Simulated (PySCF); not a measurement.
# C$_{4}$H$_{6}$O$_{3}$Si: what the fields show

The calculation's input:

```
{"job": {"kind": "nmr", "xc": "PBE0", "basis": "pcSseg-1"}, "charge": 0, "multiplicity": 1}
C      3.219742     1.281275    -0.345623
C      2.547197     0.299873    -0.169714
Si     1.465599    -1.186575     0.100110
O     -0.096278    -0.751830     0.225077
C     -0.881441    -0.018740    -0.642087
C     -2.284476     0.141972    -0.087354
O     -2.682070    -0.252998     0.968350
O     -3.058417     0.807628    -0.958890
H      3.815257     2.136160    -0.496390
H      1.649558    -1.794936     1.405272
H      1.683004    -2.054648    -1.065247
H     -0.960112    -0.505130    -1.623829
H     -0.464402     0.985347    -0.803557
H     -3.953840     0.912128    -0.597977
```

Run with:

```sh
OMP_NUM_THREADS=1 python probes_run.py task.json out
```

Geometry: GFN2-xTB.

All numbers below come from PySCF, PBE0/pcSseg-1, SCF density, gas phase, non-relativistic.

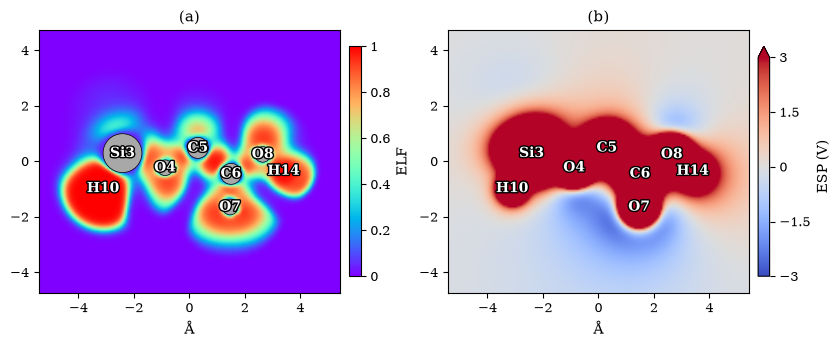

Figure 1. (a) ELF; (b) molecular electrostatic potential on the plane of atoms O7, C6 and O8. Grey discs cover the atomic cores in the ELF map.

What does the map show?

Answer.
- Atoms in the plane: Si, O, C and H.
- C–O (1.20 Å): the ELF peaks at about 0.85 between the atoms (a short, multiple covalent bond).
- Si–O (1.63 Å): the ELF peaks at about 0.85 between the atoms, as expected for a polar covalent bond.
- O–H (0.97 Å): the ELF climbs to about 1 towards the hydrogen, as it does in any bond to H; a covalent bond by its length.
- C–O (1.34 Å): the ELF peaks at about 0.90 between the atoms; a polar covalent bond.
- The ELF also peaks beside O7, O4 and O8, away from the bonds: lone-pair regions.
- In this plane, outside the dense part of the molecule, the potential is most negative (−2.4 V) near O7.

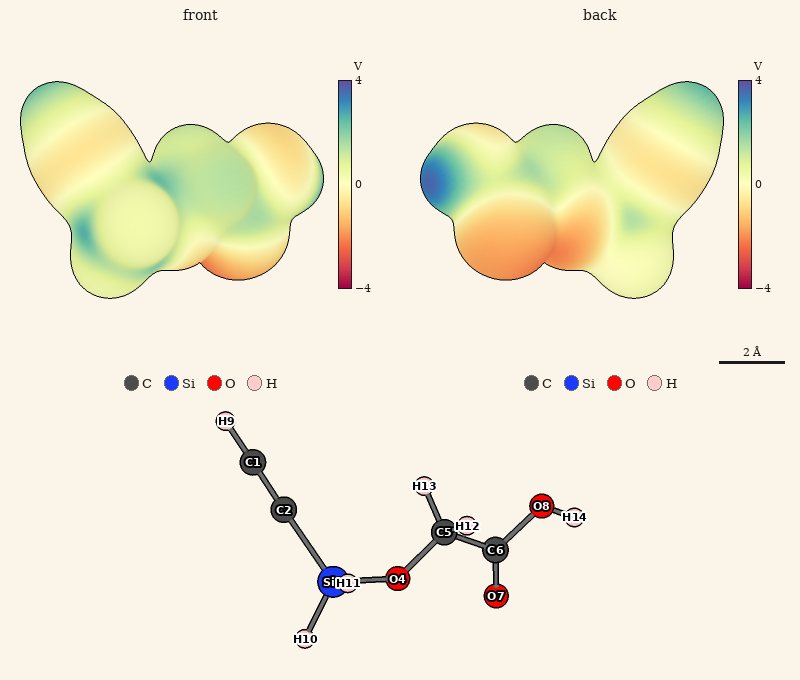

Figure 2. The electrostatic potential painted on the density surface at 0.004 e/bohr³, seen from the front and from behind; red is negative and blue positive. The bare structure is drawn below in the same view.

Describe the electrostatic potential map.

Answer. The most negative region (about −2.2 V, or −51 kcal/mol for a unit charge) lies over O7, the most positive (about +3.5 V, or +81 kcal/mol for a unit charge) over H14. O7 is a likely acceptor of a hydrogen bond.

How polar is the molecule by this calculation?

Answer. Its dipole moment is 2.77 D.

The PBE0/pcSseg-1 NMR shielding run behind this (14 atoms in its input) took 38 s of wall time on one thread of Arm Neoverse V1, with a peak memory of 0.77 GiB. The host was shared with other jobs, which can slow a run.
